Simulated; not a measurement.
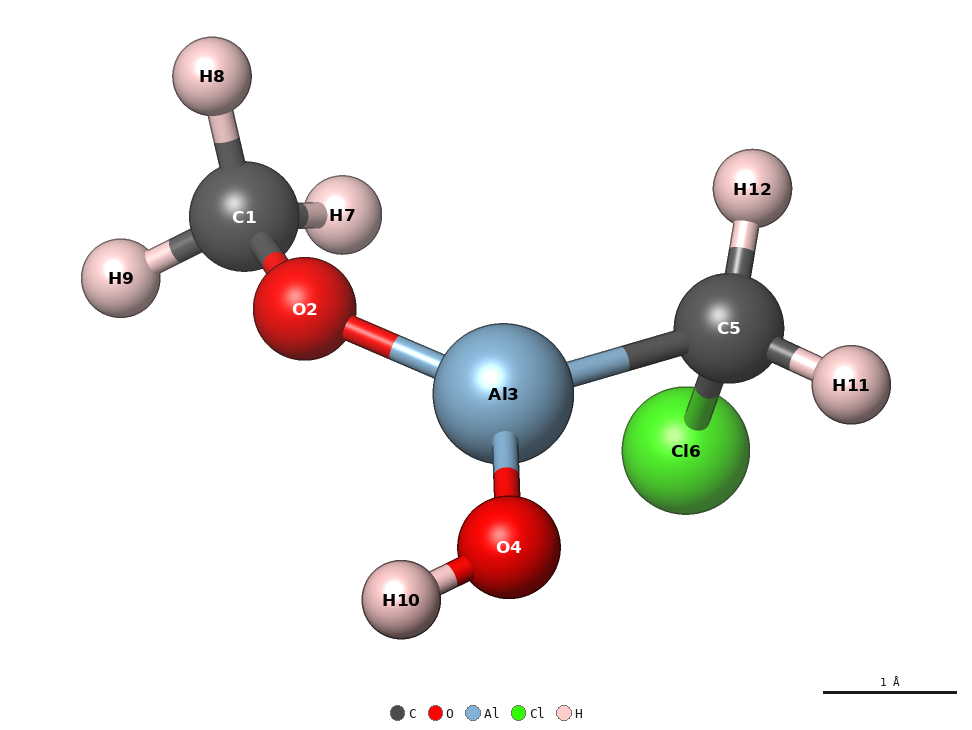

Computed geometry: PBE-D4/def2-SVP optimisation. No frequency run is at hand to confirm it as a minimum.

Which atoms are bonded, and how long are the bonds?

| bond | length (Å) |
| --- | --- |
| C1–O2 | 1.403 |
| C1–H7 | 1.115 |
| C1–H8 | 1.115 |
| C1–H9 | 1.114 |
| O2–Al3 | 1.710 |
| Al3–O4 | 1.714 |
| Al3–C5 | 1.959 |
| O4–H10 | 0.970 |
| C5–Cl6 | 1.852 |
| C5–H11 | 1.106 |
| C5–H12 | 1.106 |

Run time: the run behind this (12 atoms in its input) took 41 s of wall time on 2 threads of AMD EPYC 7R13. The host was shared, and the program was a development build.
